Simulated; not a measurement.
# Simulated STM of Pt(100)-(3x1)-I, hollow site, part 2 of 3

What would an STM show on Pt(100)-(3x1)-I, hollow site at several biases?

Plane-wave DFT, PBE-D3(BJ), built-in PAW (the session's first sound run).

So far, work function, upper face (eV): step 2 (relaxing the slab) 4.29.

### 3. Band densities for the images

This step: plane-wave DFT, PBE-D3(BJ), built-in PAW; Tersoff-Hamann images.

In the Tersoff-Hamann model the current follows the density of the states between the Fermi level and the bias, at the tip's place. That density is a faint tail, so the mesh is dense, empty bands are added and converged tightly, and narrow windows give the spectrum.

The input, input.yaml:

```yaml
crystal:
  lattice:
    - [8.3155757468, 0.0, 0.0]
    - [0.0, 2.7718585823, 0.0]
    - [0.0, 0.0, 24.8858414693]
  atoms:
    - { symbol: Pt, position: [0.1666666667, 0.5, 0.341559678] }
    - { symbol: Pt, position: [0.5000000017, 0.5, 0.341559678] }
    - { symbol: Pt, position: [0.8333333317, 0.5, 0.341559678] }
    - { symbol: Pt, position: [1.7e-09, 0.0, 0.4203193214] }
    - { symbol: Pt, position: [0.3333333317, 0.0, 0.4203193214] }
    - { symbol: Pt, position: [0.6666666667, 0.0, 0.4203193214] }
    - { symbol: Pt, position: [0.1666666667, 0.5, 0.4995857083] }
    - { symbol: Pt, position: [0.4995780572, 0.5, 0.4990994658] }
    - { symbol: Pt, position: [0.8337552762, 0.5, 0.4990994658] }
    - { symbol: Pt, position: [-0.0083366053, 0.0, 0.5788749571] }
    - { symbol: Pt, position: [0.3416699387, 0.0, 0.5788749571] }
    - { symbol: Pt, position: [0.6666666667, 0.0, 0.5778952344] }
    - { symbol: I, position: [0.1666666667, 0.5, 0.667588748] }
kpoints:
  mp_grid: { grid: [8, 22, 1] }
hamiltonian:
  xc: pbe
  dispersion: d3bj
scf:
  occupations: { method: fermi_dirac, width: 0.05 }
  convergence: { dr2_threshold: 1.0e-09 }
  n_extra_bands: 26
efield:
  axis: 3
  dipole_correction: true
  ramp_position: 0.97
  ramp_width: 0.06
output:
  band_densities:
    - { e_range: [-0.1, 0] }
    - { e_range: [-0.5, 0] }
    - { e_range: [-1.0, 0] }
    - { e_range: [0, 0.1] }
    - { e_range: [0, 0.5] }
    - { e_range: [0, 1.0] }
    - { e_range: [-2.0, -1.8] }
    - { e_range: [-1.8, -1.6] }
    - { e_range: [-1.6, -1.4] }
    - { e_range: [-1.4, -1.2] }
    - { e_range: [-1.2, -1.0] }
    - { e_range: [-1.0, -0.8] }
    - { e_range: [-0.8, -0.6] }
    - { e_range: [-0.6, -0.4] }
    - { e_range: [-0.4, -0.2] }
    - { e_range: [-0.2, 0.0] }
    - { e_range: [0.0, 0.2] }
    - { e_range: [0.2, 0.4] }
    - { e_range: [0.4, 0.6] }
    - { e_range: [0.6, 0.8] }
    - { e_range: [0.8, 1.0] }
    - { e_range: [1.0, 1.2] }
    - { e_range: [1.2, 1.4] }
    - { e_range: [1.4, 1.6] }
    - { e_range: [1.6, 1.8] }
    - { e_range: [1.8, 2.0] }
  band_residual_tolerance: 0.0001
  dos: { projected: true, e_range: [-5, 4] }
  write_potential: true
  write_density: true
  volumetric_format: npy
```

Command:

```
$ dft run input.yaml --threads 4 --pin off --max-ram 6144MiB --backend cpu --events-out ev --progress --plain --runs-dir out
```

Numbers of over 12 decimals in the logs are rounded to 6 here.

What it wrote:

```text
[...]
Crystal: 13 atoms, lattice volume = 573.609 Å³
Basis set: ecut = 420 eV, 11225 PW (Γ)
Bands: 143, of which v1, the nominal top of the filled ones, is band 117 counted from 1 (116 counted from 0)
Symmetry: 4 space group operations
[...]
k-points: 60 of 176
[...]
SCF iter   1: F=—  HF=-157791.313751 eV  |F-HF|=—  |Δ(HF+E_count)|=         —  Δρ=1.44e-2  dr2=1.85e1  ethr=1.77e-3  p=0.096 e·Å  D=3.03e-2 V/Å  ΔV_dip=-0.75 eV  dr2_dipole=6.75e0  V_vac-E_F(+/−)=4.29/5.04 eV  ⟨swp⟩=7.9  Hψ=37621  notcnv=0  defer=405
[...]
SCF iter  15: F=-157791.067909 eV  HF=-157791.067909 eV  |F-HF|=5.82e-11  |Δ(HF+E_count)|=   1.40e-9  Δρ=1.30e-7  dr2=2.77e-10  ethr=1.00e-12  p=0.179 e·Å  D=5.64e-2 V/Å  ΔV_dip=-1.40 eV  dr2_dipole=1.03e-12  V_vac-E_F(+/−)=4.26/5.66 eV  ⟨swp⟩=18.6  Hψ=35137  notcnv=0
SCF 1 converged in 15 iterations: F = -157791.067909 eV  dr2 = 2.77e-10
[...]
SCF converged after 15 iterations
Free energy (F): -157791.067909 eV
[...]
Internal energy: -157790.876324 eV  (E = F + TS)
E sigma→0 (E₀):  -157790.972116 eV
Entropy (-TS):   -0.191585 eV (-14.737 meV/atom)
Fermi energy:    4.762227 eV
Dipole field:    D = 0.056366 V/Å  (p = 0.178677 e·Å, saw-weighted, corrected)
Work function:   Φ+ = 4.2607 eV   Φ− = 5.6634 eV
[...]
--- Band table (eV; the first three rows and the last of 60) ---
  k-point 0: bands = [... 113 lower, 4.2244, 4.2571, 4.6042, 4.6827, 4.7049, 4.7950, 4.8278, 4.8846, ... 22 higher]
  k-point 1: bands = [... 113 lower, 4.2308, 4.2440, 4.5377, 4.6570, 4.6686, 4.7704, 4.7758, 4.8218, ... 22 higher]
  k-point 2: bands = [... 113 lower, 4.2127, 4.3093, 4.4275, 4.6053, 4.6330, 4.6945, 4.7547, 4.7833, ... 22 higher]
  k-point 59: bands = [... 113 lower, 5.2719, 5.2796, 5.7504, 5.8555, 7.0183, 7.0360, 7.0408, 7.2291, ... 22 higher]
--- Band densities, each state counted as filled ---
  window                                       electrons  max residual (eV)  cut levels
  e_range: [-0.1, 0]                            2.147727             4.7e-6           0
  e_range: [-0.5, 0]                           10.261364             4.7e-6           0
  e_range: [-1, 0]                             21.102273             4.7e-6           0
  e_range: [0, 0.1]                             2.500000             8.7e-6           0
  e_range: [0, 0.5]                             7.681818             3.2e-5           0
  e_range: [0, 1]                              10.295455             4.5e-5           0
  e_range: [-2, -1.8]                           3.806818             2.4e-6           0
  e_range: [-1.8, -1.6]                         3.409091             2.3e-6           0
  e_range: [-1.6, -1.4]                         3.806818             2.2e-6           0
  e_range: [-1.4, -1.2]                         4.250000             2.4e-6           0
  e_range: [-1.2, -1]                           3.727273             2.3e-6           0
  e_range: [-1, -0.8]                           4.056818             2.3e-6           0
  e_range: [-0.8, -0.6]                         4.852273             2.3e-6           0
  e_range: [-0.6, -0.4]                         3.727273             2.3e-6           0
  e_range: [-0.4, -0.2]                         3.909091             2.3e-6           0
  e_range: [-0.2, 0]                            4.556818             4.7e-6           0
  e_range: [0, 0.2]                             4.715909             1.7e-5           0
  e_range: [0.2, 0.4]                           2.250000             1.6e-5           0
  e_range: [0.4, 0.6]                           1.261364             4.5e-5           0
  e_range: [0.6, 0.8]                           1.250000             4.1e-5           0
  e_range: [0.8, 1]                             0.818182             4.4e-5           0
  e_range: [1, 1.2]                             0.750000             3.8e-5           0
  e_range: [1.2, 1.4]                           0.829545             3.8e-5           0
  e_range: [1.4, 1.6]                           0.670455             3.8e-5           0
  e_range: [1.6, 1.8]                           0.852273             3.1e-5           0
  e_range: [1.8, 2]                             0.920455             3.5e-5           0
```

The job ended after 3.2 min (4 threads of Intel Xeon Platinum 8223CL at 3.00GHz (Skylake/Cascade Lake), shared host; peak memory 5.2 GiB; 13 min of CPU time).

The column dr2 measures how far the density is from self-consistency, as an energy; F and HF (Harris–Foulkes) agree once it is small.

This step gave:

```yaml
energy_at_zero_smearing: -157790.9721 eV
work_function_upper_face: 4.261 eV
work_function_lower_face: 5.663 eV
dipole_along_the_normal: 0.1787 e·Å
decay_constant_at_minus_0p1_v: 1.262 Å⁻¹
decay_constant_at_minus_0p5_v: 1.231 Å⁻¹
decay_constant_at_minus_1_v: 1.248 Å⁻¹
decay_constant_at_plus_0p1_v: 1.218 Å⁻¹
decay_constant_at_plus_0p5_v: 1.133 Å⁻¹
decay_constant_at_plus_1_v: 1.087 Å⁻¹
step_between_the_vacuum_levels: -1.403 eV
```

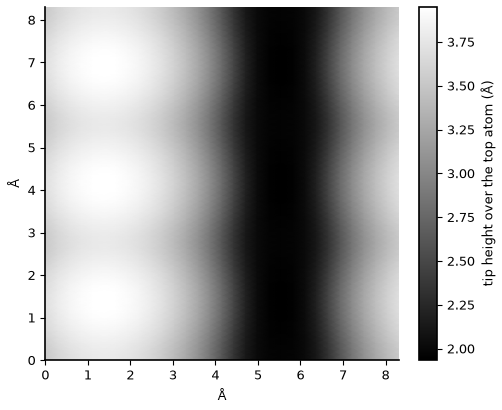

Tip height over the top atom over a1 and a2. Constant current at the density 3.412e-06 e/Å^3, sample bias +0.1 V. The cell is repeated, with its origin at the lower left corner.

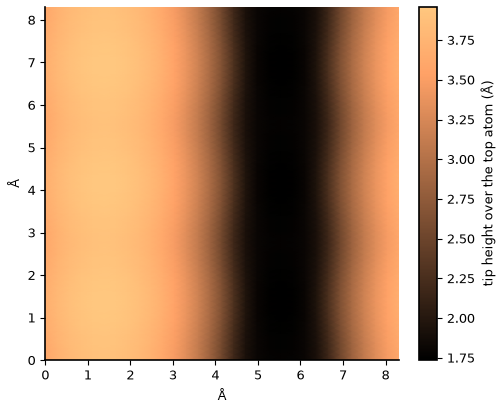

Tip height over the top atom over a1 and a2. Constant current at the density 4.745e-05 e/Å^3, sample bias +1 V. The cell is repeated, with its origin at the lower left corner.

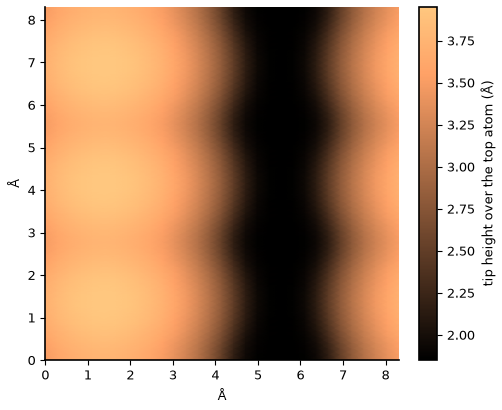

Tip height over the top atom over a1 and a2. Constant current at the density 2.344e-06 e/Å^3, sample bias -0.1 V. The cell is repeated, with its origin at the lower left corner.

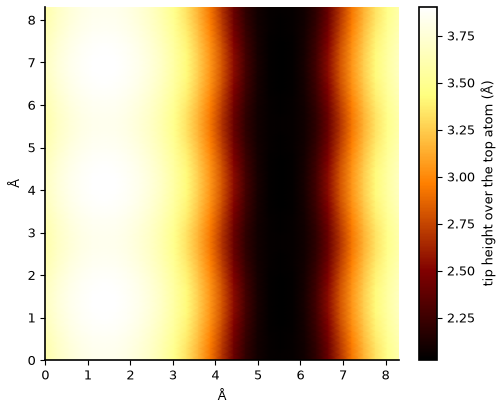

Tip height over the top atom over a1 and a2. Constant current at the density 2.179e-05 e/Å^3, sample bias -1 V. The cell is repeated, with its origin at the lower left corner.

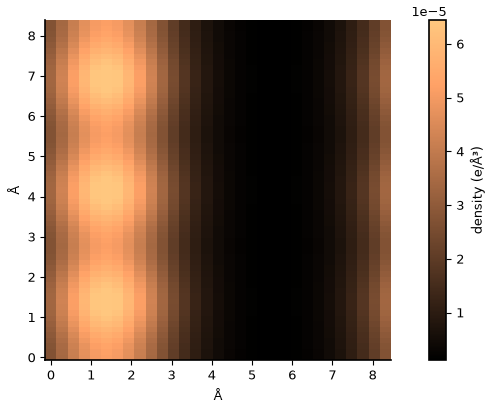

Density over a1 and a2. Constant height 3.5 Å over the top atom, sample bias -1 V. The cell is repeated, with its origin at the lower left corner.

Local density of states 4 A over the top atom against energy, zero at the Fermi level; values in e/(Å³ eV):

```
energy (eV)  mean over the cell  over I (atom 13)  over Pt (atom 10)
      -1.90              1.5e-6            4.8e-6             1.9e-6
      -1.70              1.4e-6            3.9e-6             1.9e-6
      -1.50              2.6e-6            7.5e-6             3.5e-6
      -1.30              2.3e-6            6.1e-6             3.2e-6
      -1.10              2.8e-6            7.8e-6             3.7e-6
      -0.90              3.6e-6            9.9e-6             4.9e-6
      -0.70              4.6e-6            1.2e-5             6.4e-6
      -0.50              6.6e-6            1.7e-5             9.1e-6
      -0.30              8.7e-6            2.4e-5             1.1e-5
      -0.10              7.6e-6            2.2e-5             9.1e-6
      -0.05              6.6e-6            2.1e-5             7.5e-6
       0.05              1.0e-5            3.1e-5             1.2e-5
       0.10              1.1e-5            3.4e-5             1.4e-5
       0.30              1.5e-5            4.2e-5             2.0e-5
       0.50              1.6e-5            4.3e-5             2.1e-5
       0.70              2.2e-5            5.8e-5             3.0e-5
       0.90              1.6e-5            4.3e-5             2.1e-5
       1.10              2.0e-5            4.7e-5             2.6e-5
       1.30              2.2e-5            5.6e-5             2.9e-5
       1.50              3.4e-5            7.9e-5             4.5e-5
       1.70              3.9e-5            1.0e-4             5.2e-5
       1.90              6.1e-5            1.4e-4             8.5e-5
```

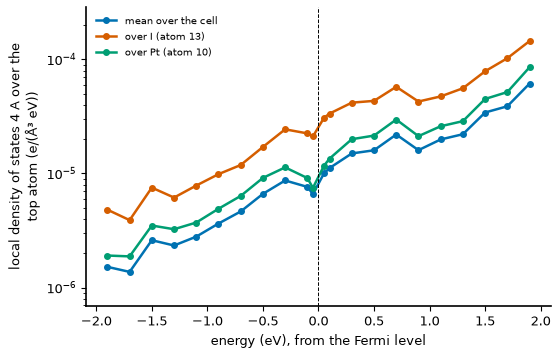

Local density of states 4 A over the top atom against energy.

States from 0 to 1 eV. Planar mean of the window's density against height over the top atom:

```
height over the top atom (Å)  planar mean of the window's density (e/Å³)
                        1.50                                     0.00299
                        1.75                                     0.00185
                        2.00                                     0.00112
                        2.25                                      6.7e-4
                        2.50                                      4.0e-4
                        2.75                                      2.4e-4
                        3.00                                      1.4e-4
                        3.25                                      8.1e-5
                        3.50                                      4.7e-5
                        3.75                                      2.8e-5
                        4.00                                      1.6e-5
                        4.25                                      9.3e-6
                        4.50                                      5.4e-6
                        4.75                                      3.1e-6
                        5.00                                      1.8e-6
                        5.25                                      1.0e-6
                        5.50                                      6.1e-7
                        5.75                                      3.5e-7
                        6.00                                      2.1e-7
                        6.25                                      1.2e-7
                        6.50                                      7.1e-8
                        6.75                                      4.2e-8
```

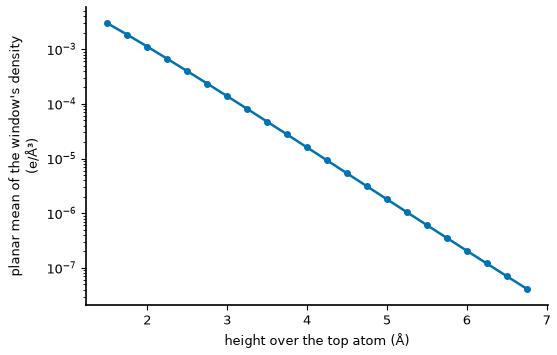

Planar mean of the window's density against height over the top atom.

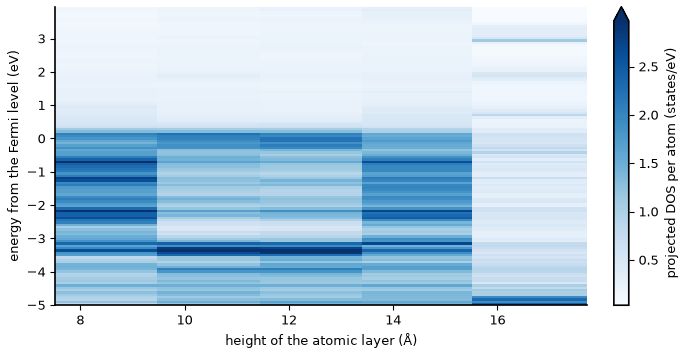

Projected DOS per atom over height of the atomic layer and energy from the Fermi level. Layers: Pt3 Pt3 Pt3 Pt3 I from below.

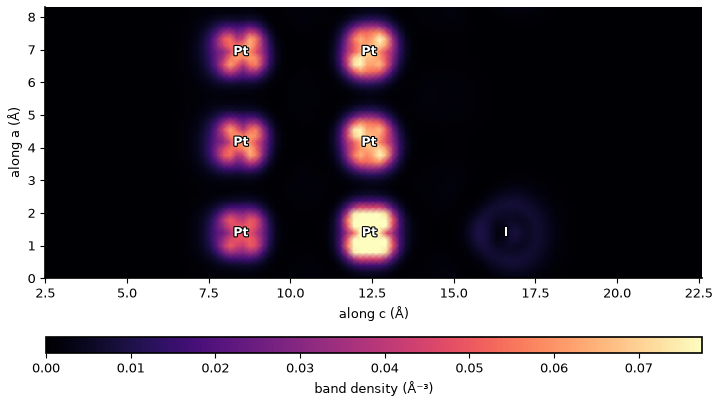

Band density in the ca plane at fractional y = 0.500, with atoms of Pt and I within 0.2 Å of it. The far vacuum is left out of the map.

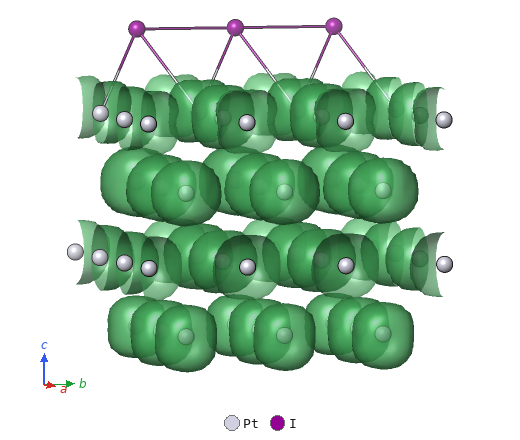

Surface of band density = 0.016 Å⁻³, which holds about 70 % of the integral of its size. 1×3×1 cells are drawn. Bonds to atoms that aren't drawn are left out.

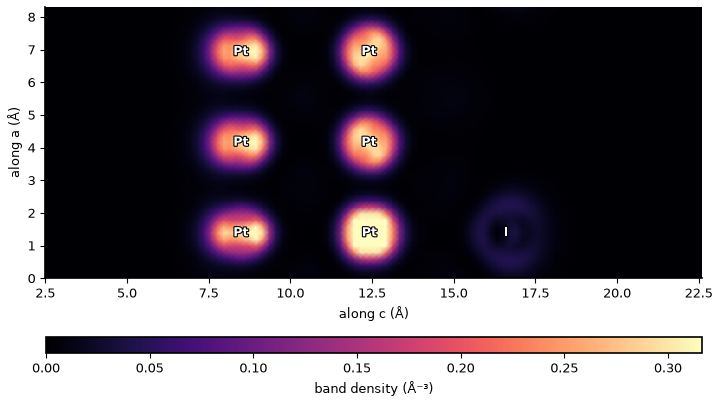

Band density in the ca plane at fractional y = 0.500, with atoms of Pt and I within 0.2 Å of it. The far vacuum is left out of the map.

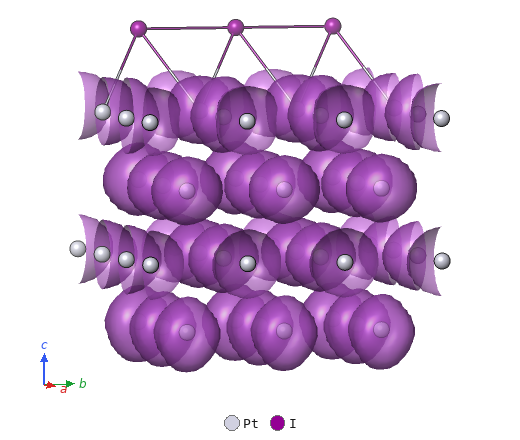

Surface of band density = 0.072 Å⁻³, which holds about 70 % of the integral of its size. 1×3×1 cells are drawn. Bonds to atoms that aren't drawn are left out.

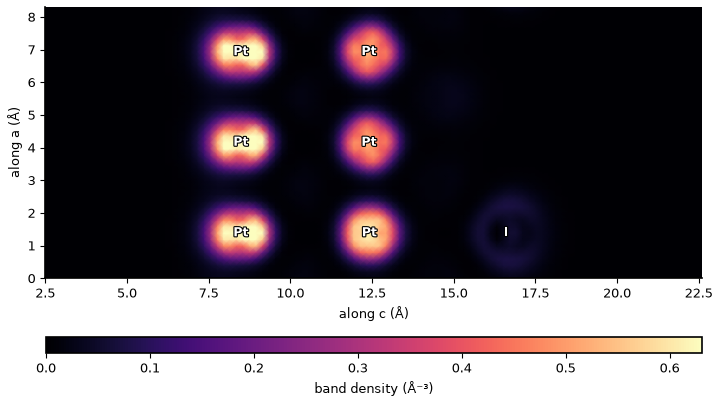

Band density in the ca plane at fractional y = 0.500, with atoms of Pt and I within 0.2 Å of it. The far vacuum is left out of the map.

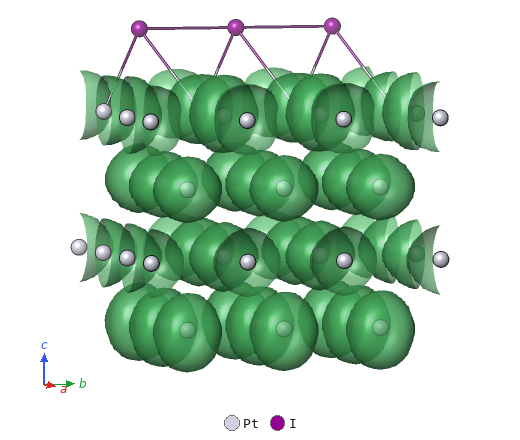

Surface of band density = 0.14 Å⁻³, which holds about 70 % of the integral of its size. 1×3×1 cells are drawn. Bonds to atoms that aren't drawn are left out.

By hand: a state at energy E under a flat barrier decays with κ = 0.512 √(barrier in eV) Å⁻¹. For the window at +0.1 V the mean barrier is 4.26 − (+0.05) = 4.21 eV, so κ = 1.05 Å⁻¹ for states at the zone centre; the fit gives 1.22 Å⁻¹. It is larger, as for states with momentum along the surface, which decay faster.

Over the biases and setpoints the corrugation runs from 1.9 to 2.3 Å.

[end of part 2 of 3]

[Logs are printed without paths, hosts, clocks, repeated set-up lines and the standing remarks that a program may print on its own settings, such as how far it seeks lower states.]

[Hosts, paths, dates, database ids (printed as entryN), source tags and the programs' standing remarks are cut or masked in the printed files.]
